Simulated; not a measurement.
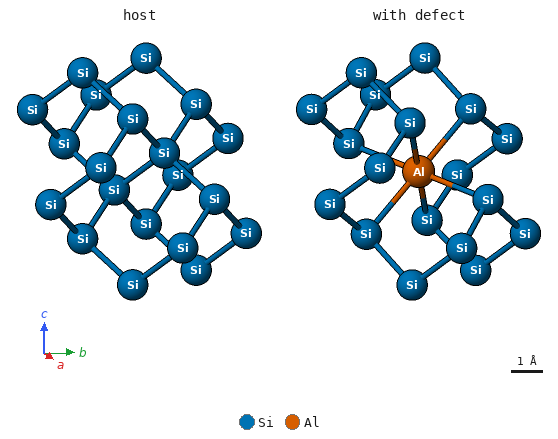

Left: perfect Si. Right: the same region with a pair of point defects, after relaxing the atoms in a supercell of 64 sites. A ball-and-stick model of the atoms within 4.5 Å of one point, seen slightly off an axis.

Computed with an electronic-structure code, DFT, PBEsol, PAW, plane waves. Settings: plane-wave cutoff 420 eV; k-point mesh 1 × 1 × 1; mesh shifted by (0.25, 0.25, 0.25); no spin polarisation. Fermi-Dirac smearing of 0.01 eV. A uniform background neutralises the charged cell. The axes drawn are those of the host's conventional cell.

**Which defect is it?**

A silicon atom is taken out (a vacancy) and a silicon atom is replaced by aluminium, the two sites 2.4 Å apart.

The charge state of the cell is +1.

**How does the lattice respond?**

Around the empty Si site the host had 4 Si at 2.35 Å; after relaxation the nearest atoms are 1 Al at 1.18 Å. In the host the Si atom has 4 Si at 2.35 Å; the Al atom ends with 6 Si at 2.75 to 2.77 Å. Of the host's atoms, a silicon atom moves furthest from its site, by 0.22 Å. The Al atom itself moves 1.17 Å from where it was put.

Limits of the set-up: the cell is charged, on a uniform background, and energies carry no finite-size correction.

Timing: the run behind this (63 atoms in its input, 2 SCF iterations) took 30 s on one NVIDIA H100 GPU, with 4 threads of AMD EPYC 7R13. Command: `dft run in.yaml --threads 4 --pin off --max-ram 42750MiB --runs-dir r --events-out ev --progress --plain --backend cuda --devices 0, --max-vram 37GiB`. The machine was shared, so the time is rough. The program was a development build.
